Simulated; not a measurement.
**C$_{6}$H$_{7}$In···C$_{6}$H$_{7}$In: density, localisation and related maps**

The calculation's input:

```
crystal:
  periodic: [false, false, false]
  atoms:
    - {symbol: In, position_ang: [0.492059, 1.660628, 0.619333]}
    - {symbol: H, position_ang: [-0.307533, 3.086218, 0.016097]}
    - {symbol: H, position_ang: [1.145839, 1.381398, 2.202270]}
    - {symbol: C, position_ang: [1.378472, 0.419777, -1.010485]}
    - {symbol: C, position_ang: [2.100908, -0.761668, -0.695181]}
    - {symbol: C, position_ang: [2.824814, -1.458612, -1.672802]}
    - {symbol: C, position_ang: [2.834118, -0.997369, -3.000647]}
    - {symbol: C, position_ang: [2.125282, 0.162748, -3.345356]}
    - {symbol: C, position_ang: [1.408557, 0.864402, -2.358961]}
    - {symbol: In, position_ang: [-1.150712, -0.509023, -1.340630]}
    - {symbol: H, position_ang: [-0.710794, -2.143028, -1.725244]}
    - {symbol: H, position_ang: [-1.861099, 0.692666, -2.383124]}
    - {symbol: C, position_ang: [-1.553150, -0.114176, 0.819036]}
    - {symbol: C, position_ang: [-1.081267, -1.016347, 1.809268]}
    - {symbol: C, position_ang: [-1.472726, -0.899730, 3.150424]}
    - {symbol: C, position_ang: [-2.340020, 0.135470, 3.540529]}
    - {symbol: C, position_ang: [-2.818369, 1.046552, 2.587502]}
    - {symbol: C, position_ang: [-2.430832, 0.919529, 1.241152]}
    - {symbol: H, position_ang: [2.098396, -1.142679, 0.340161]}
    - {symbol: H, position_ang: [3.381439, -2.369829, -1.402814]}
    - {symbol: H, position_ang: [3.396026, -1.548058, -3.770873]}
    - {symbol: H, position_ang: [2.129677, 0.526121, -4.385158]}
    - {symbol: H, position_ang: [0.863771, 1.779891, -2.643356]}
    - {symbol: H, position_ang: [-0.393710, -1.830109, 1.522612]}
    - {symbol: H, position_ang: [-1.097232, -1.614682, 3.899351]}
    - {symbol: H, position_ang: [-2.642188, 0.232684, 4.594802]}
    - {symbol: H, position_ang: [-3.497174, 1.859487, 2.890188]}
    - {symbol: H, position_ang: [-2.822561, 1.637737, 0.501876]}
basis:
  gaussian: {orbitals: def2-SVP, initial_orbitals: start.molden}
hamiltonian: {xc: pbe0, dispersion: d4}
scf: {omitted_lower_state_checks: [starts]}
output: {orbitals: {seedname: orbitals}}
```

Command:

```sh
dft run in.yaml --threads 4 --pin off --events-out ev --progress --plain --max-ram 6963MiB
```

Geometry: PBE-D4/def2-SVP; core potentials replace the inner electrons of In.

These are results of RKS PBE0-D4/def2-SVP, not measurements.

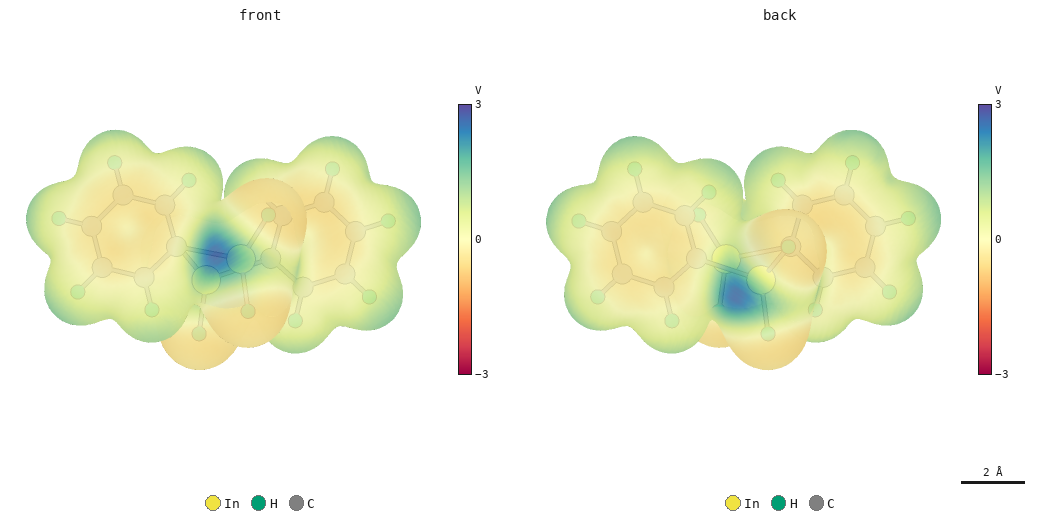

Figure 1. The electrostatic potential painted on the density surface at 0.004 e/bohr³, seen from the front and from behind; red is negative and blue positive.

> Where is the surface potential most negative and most positive?

The most negative region (about −0.6 V, or −14 kcal/mol for a unit charge) lies over H3 and H11, the most positive (about +2.5 V, or +58 kcal/mol for a unit charge) over In1 and In10.

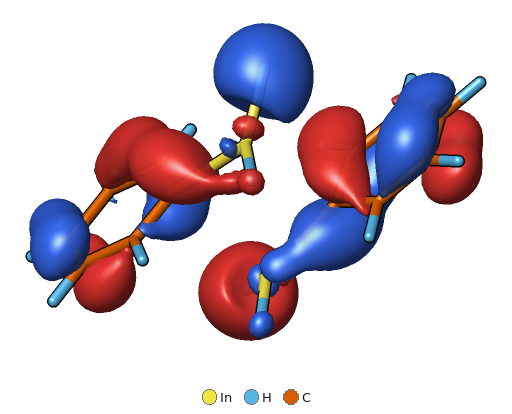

Figure 2. The HOMO−1 at ±0.08 Å⁻³ᐟ² (blue and red are the two phases), seen at an oblique angle.

> Describe this orbital and give its energy.

Its weight (Hirshfeld) is mainly on H3 (about 10 %), H11 (about 10 %), C13 (about 10 %), C4 (about 10 %), In1 (about 10 %) and In10 (about 10 %). Its energy is −7.34 eV.

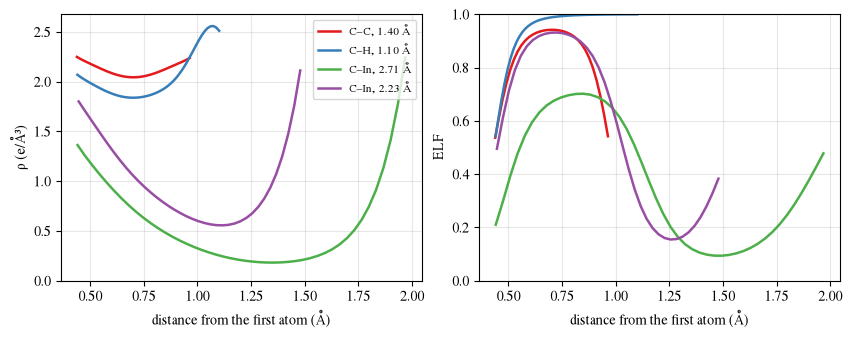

Figure 3. Electron density and electron localisation function along straight lines between neighbouring atoms. The curves leave out the atomic cores.

> What can be read from the curves?

C–C (1.40 Å): ρ is about 2 e/Å³ halfway; the ELF peaks at about 0.95 between the atoms: a covalent bond.
C–H (1.10 Å): ρ at the midpoint is about 1.9 e/Å³; the ELF climbs to about 1 towards the hydrogen, as it does in any bond to H: an ordinary covalent bond to hydrogen.
C4···In10 (2.71 Å): the density falls to about 0.18 e/Å³ on the way; the ELF dips to about 0.10 between them.
C–In (2.23 Å): ρ is about 0.56 e/Å³ halfway; the ELF peaks at about 0.95 in the valence shell of C, 0.7 Å from its nucleus, and drops to about 0.15 between the two atoms.

The PBE0-D4/def2-SVP single point behind this (28 atoms in its input) took 16 s (wall time) on 4 threads of Arm Neoverse V1. The host was shared with other jobs. The program was a development build.
